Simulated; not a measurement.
# BrGaH$_{5}$N: what the fields show

```yaml
atoms:
  - { symbol: Ga, position_ang: [-0.0463, 0.4935, 0.0351] }
  - { symbol: N, position_ang: [0.0113, 0.1921, 2.1591] }
  - { symbol: H, position_ang: [-0.9290, 0.2926, 2.5366] }
  - { symbol: H, position_ang: [0.3822, -0.7064, 2.4633] }
  - { symbol: H, position_ang: [1.4735, 0.3776, -0.3407] }
  - { symbol: H, position_ang: [-1.1833, -0.4994, -0.3971] }
  - { symbol: Br, position_ang: [-0.7968, 2.7533, 0.2429] }
  - { symbol: H, position_ang: [0.5790, 0.9286, 2.5741] }
```

The calculation used RKS B3LYP-D4/def2-mTZVP.

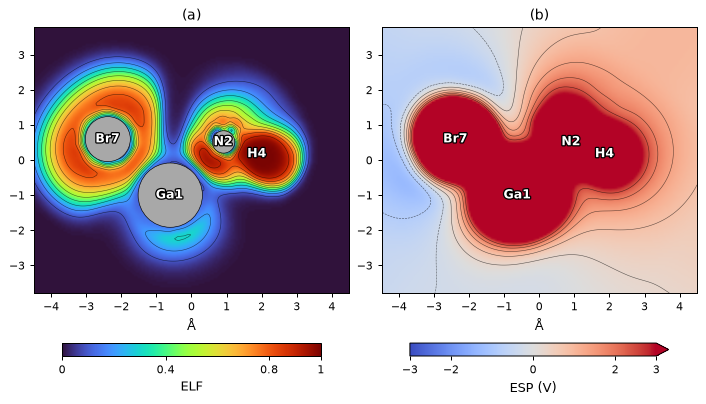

Figure 1. (a) electron localisation function; (b) molecular electrostatic potential on the plane of atoms N2, Ga1 and Br7. Grey discs cover the atomic cores in the ELF map.

**Interpret the plot.**

The section cuts through Ga, N, H and Br sites.
Ga–N (2.15 Å): the ELF peaks at about 0.95 in the valence shell of N, 0.7 Å from its nucleus, and is about 0.30 at the midpoint.
Ga–Br (2.39 Å): the ELF peaks at about 0.80 in the valence shell of Br, 1.0 Å from its nucleus, and is about 0.65 at the midpoint.
N–H (1.02 Å): the ELF climbs to about 1 towards the hydrogen, as it does in any bond to H: an ordinary covalent bond to hydrogen.
The ELF also peaks beside Br7, away from the bonds: lone-pair regions.
In this plane, outside the dense part of the molecule, the potential is most negative (−1.3 V) near Br7.

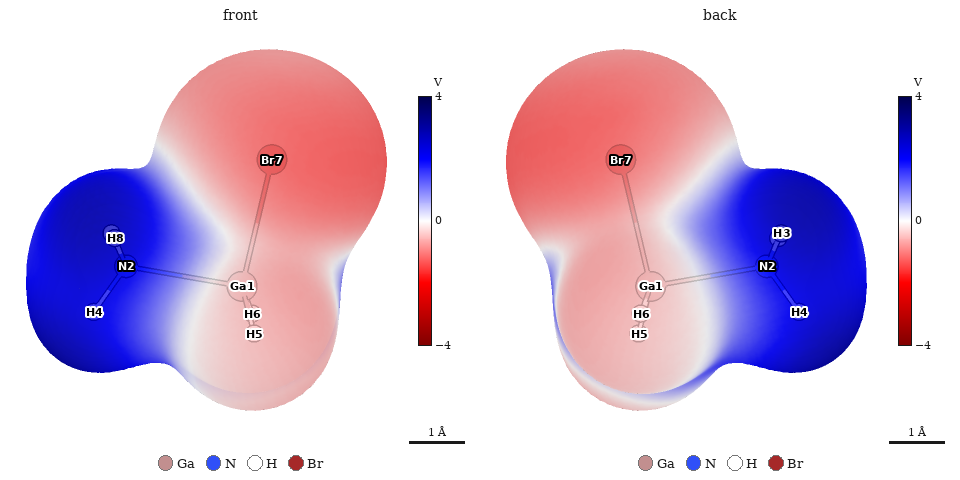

Figure 2. The electrostatic potential painted on the density surface at 0.002 e/bohr³, seen from the front and from behind; red is negative and blue positive.

**Where is the surface potential most negative and most positive?**

The most negative region (about −1.3 V, or −30 kcal/mol for a unit charge) lies over Br7, the most positive (about +3.0 V, or +69 kcal/mol for a unit charge) over H4.

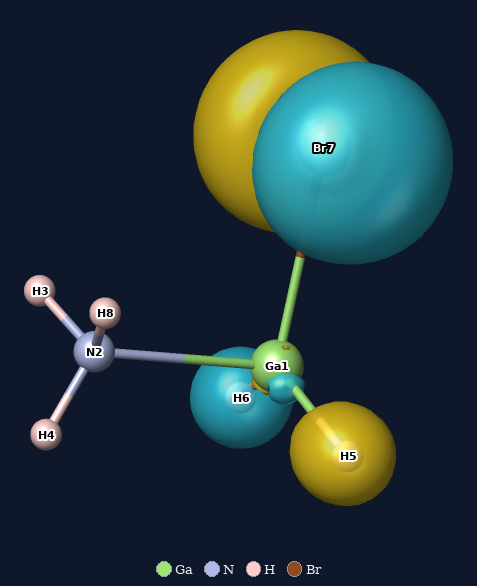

Figure 3. The HOMO at ±0.15 Å⁻³ᐟ² (yellow and cyan are the two phases), seen at a tilt.

**Where does this orbital lie, and at what energy?**

It lies mainly on Br7 (about 80 %) and Ga1 (about 10 %); largely a lone pair of Br7. Its energy is −6.95 eV.

The B3LYP-D4/def2-mTZVP relaxation behind this (8 atoms in its input) needed 98 s on 2 threads of Arm Neoverse V1, with a peak memory of 0.25 GiB. Command: `dft run input.yaml --threads 2 --pin off --max-ram 3072MiB --backend cpu --events-out ev --progress --plain --runs-dir out`. The host was shared with other jobs. The program was a development build.
